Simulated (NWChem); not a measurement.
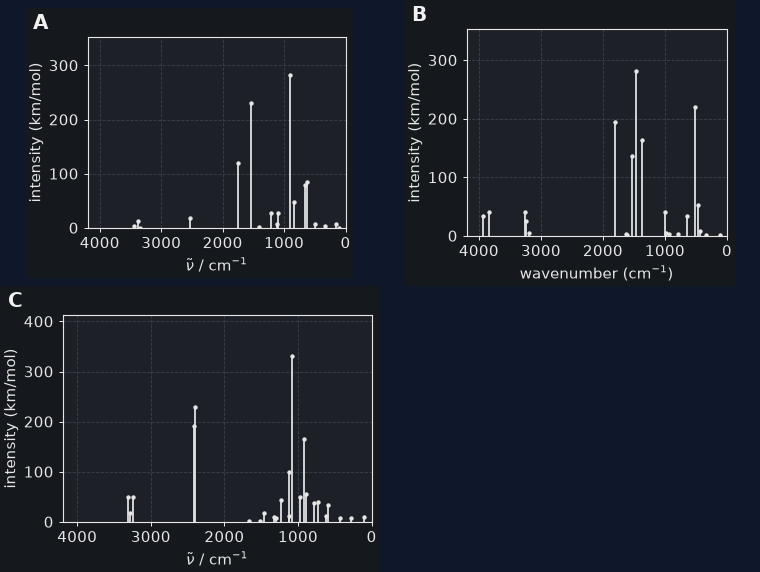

Unscaled harmonic wavenumbers and double-harmonic intensities, HF/6-31G(d) in NWChem, at a geometry relaxed at this level, isolated molecule. Modes within 2 cm⁻¹ of each other count as one line, with their intensities summed.

### Pair each panel with its molecule.
1. C₂H₅FOSi, SMILES F[C@H]1CO[SiH2]1
2. CH₅BFN, SMILES CB(N)F
3. C₂H₄ClSi⁺

A: 3 (most intense lines at 905.2, 1539.8 and 1751.6 cm⁻¹)
B: 2 (most intense lines at 1467.1, 509.3 and 1801.1 cm⁻¹)
C: 1 (most intense lines at 1077.2, 2402.7 and 2414.2 cm⁻¹)

Caveats, for all or some of the runs: Hartree-Fock puts harmonic wavenumbers well above measured bands, often by about a tenth and by far more where static correlation matters; double-zeta basis; one conformer of a flexible molecule.

Time and hardware: 3 timed runs behind this (inputs of 8 to 10 atoms) took 57 s to 3.8 min of wall time each, on one thread of AMD EPYC 9B14 (Zen 4) or Intel Xeon 6975P-C (Granite Rapids). The hosts were shared with other jobs.
